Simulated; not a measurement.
System: Zr₂SeS₂, space group P4/mmm, 5 atoms in the cell.

```xyz
5
Lattice="5.0251 0.0000 0.0000 0.0000 5.0251 0.0000 0.0000 0.0000 4.6874" Properties=species:S:1:pos:R:3 pbc="T T T"
Zr    0.0000    2.5126    0.0000
Zr    2.5126    0.0000    0.0000
Se    2.5126    2.5126    0.0000
S     2.5126    2.5126    2.3437
S     0.0000    0.0000    2.3437
```

Method: DFT PBE, scalar-relativistic, plane waves, PAW, no spin polarisation, 8×8×8 k mesh, 420 eV cutoff, Gaussian smearing of 0.1 eV.

What does the calculation give for the electronic structure? The path is Γ–X–M–Γ–Z–R–A–Z|X–R|M–A.

A metal: 5 bands cross the Fermi level along this path. Bands cross the Fermi level on Γ–X, X–M, M–Γ, Γ–Z, R–A, A–Z, X–R and M–A, and not on Z–R. At A the nearest levels lie 0.40 eV below and 0.17 eV above the Fermi level.

The structure is an invented one, so it need not be a known or stable phase.

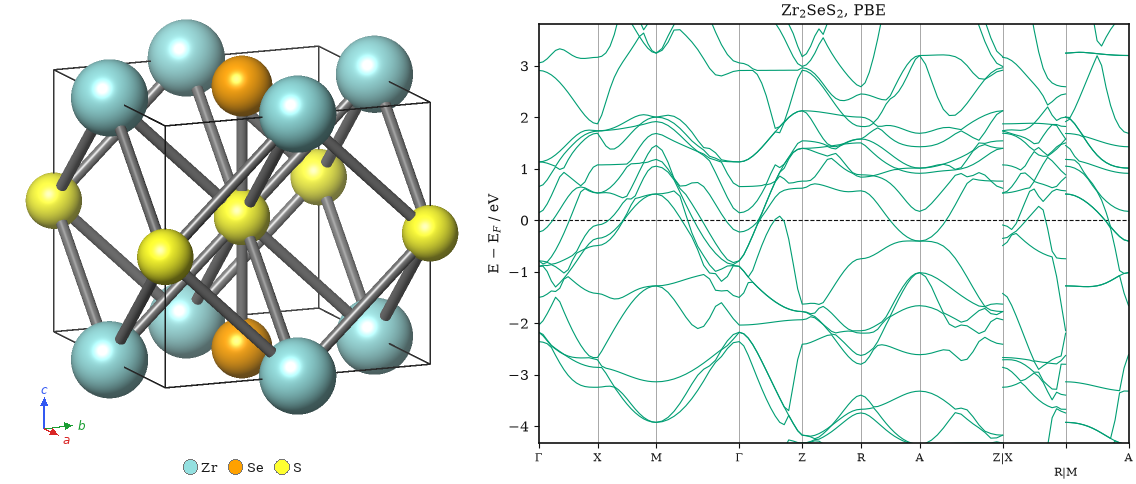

Band structure, beside the structure. Energies are counted from the Fermi level.

The PBE single point behind this (5 atoms in its input) took 3.5 min on one thread of Intel Xeon at 2.5 GHz (Skylake/Cascade Lake), with a peak memory of 0.66 GiB. The host was shared with other jobs. The program was a development build.
